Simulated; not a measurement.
**Geometry relaxation, with input and output: CuHO (charge −1)**

System: CuHO, charge −1, multiplicity 2.
Method: r2SCAN/def2-SVP, UKS.

The geometry comes from this level: PBE0-D4/def2-TZVP. Figures and captions count atoms from 1; the log counts them from 0 in places.

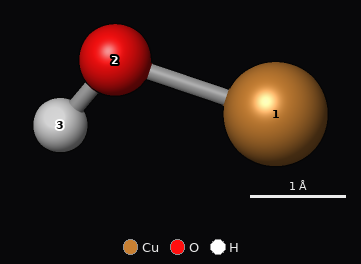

*The structure as given in the input (ball-and-stick view, seen at a tilt; atoms are numbered from 1 in the order of the input). Sticks mark near contacts.*

Bond lengths as drawn: Cu–O 1.78 Å and H–O 0.96 Å.

## Input
```yaml
crystal:
  periodic: [false, false, false]
  atoms:
    - symbol: Cu
      position_ang: [-1.152790, 0.285260, -0.596950]
    - symbol: O
      position_ang: [0.412870, 0.307820, 0.260030]
    - symbol: H
      position_ang: [0.739920, -0.593080, 0.336920]
basis:
  gaussian:
    orbitals: def2-SVP
relax: {}
hamiltonian:
  xc: {name: r2SCAN}
magnetization:
  spin_polarized: true
  initial_magnetization: 1
total_charge: -1
```

Launched with:
```bash
dft run molecule.yaml --threads 1 --pin off --max-ram 3480MiB --events-out events.jsonl --progress --plain --runs-dir runs
```

## The program's output
```
The last accepted step is kept in runs//last_step.txt (removed where the run ends without a failure and the disk answers)
Functional definition: r2SCAN
  name "r2SCAN"
  parameter k0 = 0.174
  parameter k1 = 0.065
  parameter a1 = 4.9479
  exchange = r2scan_x(k0 = k0, k1 = k1, a1 = a1)
  correlation = r2scan_c
585 factors; their error is unknown
mean field evaluation 1: about -46671.4696 eV, gradient 9.0e1 eV
mean field evaluation 2: about -46613.0657 eV, gradient 1.3e2 eV
mean field evaluation 4: about -46692.2943 eV, gradient 2.4e1 eV
mean field evaluation 8: about -46694.0640 eV, gradient 1.5e-1 eV
mean field evaluation 16: about -46694.0425 eV, gradient 4.6e-4 eV
mean field evaluation 32: about -46693.7881 eV, gradient 3.8e0 eV
mean field -46694.04253208 eV, -1715.9744126950 hartree, gradient 5.3e-5 eV, S^2 0.754777; 4 other end points of the search recorded, 0 dependent functions left out
the calculation of the forces begins
reference -46694.04256235 eV, -1715.9744138077 hartree; 20, 19 occupied and 30, 31 virtual orbitals, 585 factors
relax step   1: F+E_penalty+E_count = -46694.04253208 eV  Δ(F+E_penalty+E_count) = +0.000e0 eV  max|allowed force component| = 5.755e-1 eV/Å  Δτ_max = 0.0000 Å  (145 SCF iters, accepted)
these checks for a lower state are left out or cut short: starts, cluster_reference, orbital_swaps, neighbouring_geometries, increment
585 factors; their error is unknown
mean field -46694.05635533 eV, -1715.9749206903 hartree, gradient 2.1e-5 eV, S^2 0.754812; 0 other end points of the search recorded, 0 dependent functions left out
the calculation of the forces begins
reference -46694.05638562 eV, -1715.9749218033 hartree; 20, 19 occupied and 30, 31 virtual orbitals, 585 factors
relax step   2: F+E_penalty+E_count = -46694.05635533 eV  Δ(F+E_penalty+E_count) = -1.382e-2 eV  max|allowed force component| = 4.520e-1 eV/Å  Δτ_max = 0.0135 Å  (37 SCF iters, accepted)
these checks for a lower state are left out or cut short: starts, cluster_reference, orbital_swaps, neighbouring_geometries, increment
585 factors; their error is unknown
mean field -46694.07319576 eV, -1715.9755395646 hartree, gradient 1.1e-5 eV, S^2 0.754924; 0 other end points of the search recorded, 0 dependent functions left out
the calculation of the forces begins
reference -46694.07322602 eV, -1715.9755406766 hartree; 20, 19 occupied and 30, 31 virtual orbitals, 585 factors
relax step   3: F+E_penalty+E_count = -46694.07319576 eV  Δ(F+E_penalty+E_count) = -1.684e-2 eV  max|allowed force component| = 2.586e-1 eV/Å  Δτ_max = 0.0467 Å  (36 SCF iters, accepted)
these checks for a lower state are left out or cut short: starts, cluster_reference, orbital_swaps, neighbouring_geometries, increment
585 factors; their error is unknown
mean field evaluation 64: about -46694.0988 eV, gradient 8.3e-4 eV
mean field -46694.07427005 eV, -1715.9755790442 hartree, gradient 2.5e-5 eV, S^2 0.754922; 0 other end points of the search recorded, 0 dependent functions left out
the calculation of the forces begins
reference -46694.07430029 eV, -1715.9755801554 hartree; 20, 19 occupied and 30, 31 virtual orbitals, 585 factors
relax step   4: F+E_penalty+E_count = -46694.07427005 eV  Δ(F+E_penalty+E_count) = -1.074e-3 eV  max|allowed force component| = 5.423e-2 eV/Å  Δτ_max = 0.0071 Å  (36 SCF iters, accepted)
these checks for a lower state are left out or cut short: starts, cluster_reference, orbital_swaps, neighbouring_geometries, increment
585 factors; their error is unknown
mean field -46694.07436333 eV, -1715.9755824722 hartree, gradient 1.2e-5 eV, S^2 0.754920; 0 other end points of the search recorded, 0 dependent functions left out
the calculation of the forces begins
reference -46694.07439356 eV, -1715.9755835829 hartree; 20, 19 occupied and 30, 31 virtual orbitals, 585 factors
relax step   5: F+E_penalty+E_count = -46694.07436333 eV  Δ(F+E_penalty+E_count) = -9.328e-5 eV  max|allowed force component| = 1.474e-3 eV/Å  Δτ_max = 0.0035 Å  (31 SCF iters, accepted)
585 factors; their error is unknown
mean field evaluation 96: about -46694.0744 eV, gradient 1.7e-4 eV
```

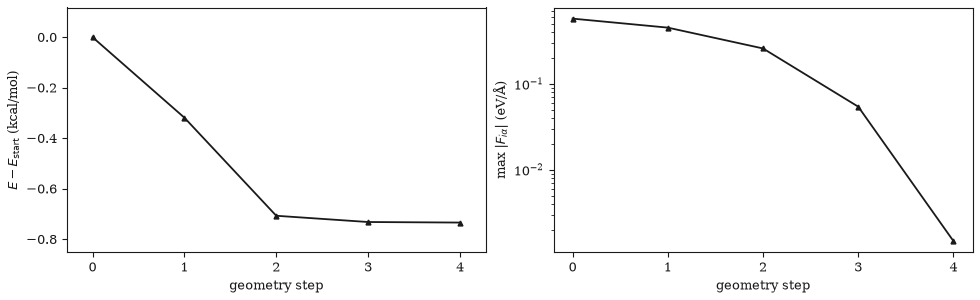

*Progress of the relaxation, step by step (the first geometry is step 0 here and step 1 in the log).*

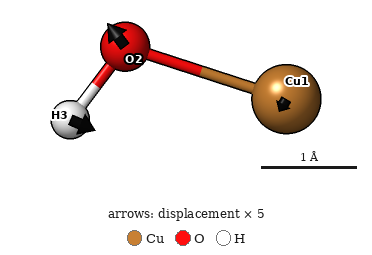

*The starting structure with the displacements as black arrows, magnified 5 times (ball-and-stick view, seen on its broad side). The two geometries are laid on each other by the best rigid fit.*

The largest move after the best rigid fit is that of O2, 0.063 Å. By element the largest moves are O 0.063 Å, H 0.059 Å, Cu 0.031 Å. Among the contacts that change: Cu1–O2 1.785 → 1.831 Å, O2–H3 0.962 → 0.972 Å. Among the angles that change: Cu1–O2–H3 109.0° → 99.9°. Over 4 geometry steps the energy falls by 0.73 kcal/mol. Largest force component: 0.58 eV/Å at the start, 0.0015 eV/Å at the end. (Atoms are counted from 1 in the order of the input.)

```
mean field -46694.07436333 eV, -1715.9755824722 hartree, gradient 1.2e-5 eV, S^2 0.754920; 5 other end points of the search recorded, 0 dependent functions left out
the calculation of the forces begins
reference -46694.07439356 eV, -1715.9755835829 hartree; 20, 19 occupied and 30, 31 virtual orbitals, 585 factors
Total energy: -46694.07439356 eV, -1715.9755835829 hartree
Atom 0 at    -1.145202     0.254629    -0.596263 Å, force    -0.000361    -0.000351    -0.000237 eV/Å
Atom 1 at     0.456249     0.344581     0.287849 Å, force     0.000647     0.001474     0.000519 eV/Å
Atom 2 at     0.688953    -0.599210     0.308414 Å, force    -0.000286    -0.001123    -0.000283 eV/Å
Dipole moment:    -0.021254    -0.266168    -0.041614 e Å
```

## Trajectory as extended XYZ (Å, eV, eV/Å), 5 frames, from step=1 to step=5
```
3
Properties=species:S:1:pos:R:3:forces:R:3 step=1 energy=-46694.04253
Cu   -1.1528    0.2853   -0.5969   -0.5346  -0.1170  -0.3050
O     0.4129    0.3078    0.2600    0.5582   0.5755   0.3695
H     0.7399   -0.5931    0.3369   -0.0236  -0.4584  -0.0646
3
Properties=species:S:1:pos:R:3:forces:R:3 step=2 energy=-46694.05636
Cu   -1.1552    0.2808   -0.5988   -0.3427  -0.1033  -0.1987
O     0.4215    0.3165    0.2657    0.4520   0.2658   0.2767
H     0.7337   -0.5972    0.3330   -0.1094  -0.1625  -0.0780
3
Properties=species:S:1:pos:R:3:forces:R:3 step=3 energy=-46694.07320
Cu   -1.1513    0.2590   -0.5991    0.0617  -0.0166   0.0318
O     0.4534    0.3437    0.2862    0.0388  -0.2419  -0.0061
H     0.6979   -0.6027    0.3129   -0.1005   0.2586  -0.0257
3
Properties=species:S:1:pos:R:3:forces:R:3 step=4 energy=-46694.07427
Cu   -1.1475    0.2561   -0.5973    0.0274  -0.0056   0.0143
O     0.4555    0.3439    0.2874   -0.0018  -0.0487  -0.0065
H     0.6919   -0.6001    0.3099   -0.0256   0.0542  -0.0078
3
Properties=species:S:1:pos:R:3:forces:R:3 step=5 energy=-46694.07436
Cu   -1.1452    0.2546   -0.5963   -0.0004  -0.0004  -0.0002
O     0.4562    0.3446    0.2878    0.0006   0.0015   0.0005
H     0.6890   -0.5992    0.3084   -0.0003  -0.0011  -0.0003
```

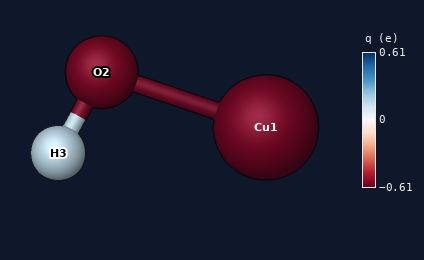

*Mulliken charges, as the colour of each atom (ball-and-stick view, seen on its broad side; atoms are numbered from 1 in the order of the input).*

By element: Cu −0.58, O −0.57 and H +0.15 e.

## Key numbers

```json
{"quantity": "outcome", "value": "converged"}
{"quantity": "total energy", "value": "−1715.975584 hartree"}
{"quantity": "basis functions", "value": "50"}
{"quantity": "largest force", "value": "0.002 eV/Å"}
{"quantity": "⟨S²⟩", "value": "0.755"}
{"quantity": "SCF solution under orbital rotations", "value": "stable"}
{"quantity": "hardware", "value": "1 thread of Intel Xeon @ 2.90GHz (Ice Lake), 32 GiB of memory available, shared host"}
{"quantity": "wall time", "value": "21 s"}
{"quantity": "peak memory", "value": "0.18 GiB"}
```
